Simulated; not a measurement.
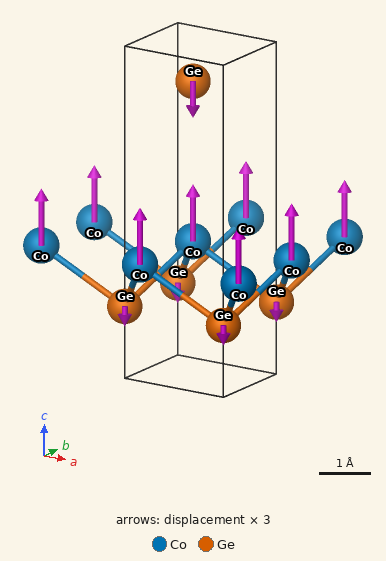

A relaxation of crystalline CoGe$_{2}$ (a generated structure, set up in P3m1) (coarse preliminary run). The starting structure is drawn; purple arrows show the displacements (the part carried along by the change of the cell is left out), 3 times their true length.

Style: ball-and-stick. Shown: the cell of the calculation, slightly off an axis.

Theory: DFT PBE, scalar-relativistic, plane waves, PAW.

Input file:
```yaml
crystal:
  lattice:
    - [3.06283656, 0.0, 0.0]
    - [-1.53141828, 2.65249426, 0.0]
    - [0.0, 0.0, 6.69618967]
  atoms:
    - { symbol: Co, position: [0.33333333, 0.66666667, 0.38500533], spin: 3.0 }
    - { symbol: Ge, position: [0.0, 0.0, 0.216461] }
    - { symbol: Ge, position: [0.33333333, 0.66666667, 0.86653888] }
basis:
  ecutwfc: 420
kpoints:
  mp_grid: { grid: [6, 6, 4] }
hamiltonian:
  xc: pbe
scf:
  occupations: { method: gaussian, width: 0.1 }
  lower_state_search: "off"
output:
  forces: true
  stress: true
  eigenvalues: true
  populations: true
magnetization:
  spin_polarized: true
relax:
  adjacent_minimum: "off"
  f_tol: 0.04
  max_steps: 70
  cell: { stress_tol: 0.4 }
```

Launched with:
```bash
dft run input.yaml --threads 1 --pin off --max-ram 2560MiB --backend cpu --events-out ev --progress --plain --runs-dir out
```

**Atoms of which element are displaced furthest, and by how much?**

Cobalt: up to 0.38 Å, against 0.25 Å for germanium.

**What happened in the run?**

Over 6 accepted moves (7 points after the start) the energy falls by 1.284 eV per cell of the calculation. The largest force component goes from 4.1 to 0.004 eV/Å. Pressure: 11.13 GPa at the start and 0.02 GPa at the end. The SCF was repeated once at an unchanged geometry on a basis and grid sized afresh for the cell, which shifted the energy by 1.9 meV per cell of the calculation at most. The atom that moves furthest relative to the cell is Co1 (0.38 Å along +c). Largest moves by element: Co 0.38 Å, Ge 0.25 Å. The volume changes by −10.4 %, with a = b 3.063 → 3.040 Å (−0.7 %), c 6.696 → 6.090 Å (−9.1 %). Among the contacts that change: Co1–Ge3 3.224 → 2.303 Å, Co1–Ge2 2.098 → 2.339 Å. New bonds form: Co1–Ge3 (3.22 → 2.30 Å). Among the angles between lasting bonds that change: Co1–Ge2–Co1 93.8° → 81.1°, Ge2–Co1–Ge2 93.8° → 81.1°. The space group stays P3m1 (No. 156). The program noted that the starting moments weren't kept.

Time and hardware: the PBE cell relaxation behind this (3 atoms in its input) needed 41 s on one thread of AMD EPYC 9R45 (Zen 5), with a peak memory of 0.4 GiB. The host was shared with other jobs. The program was a development build.
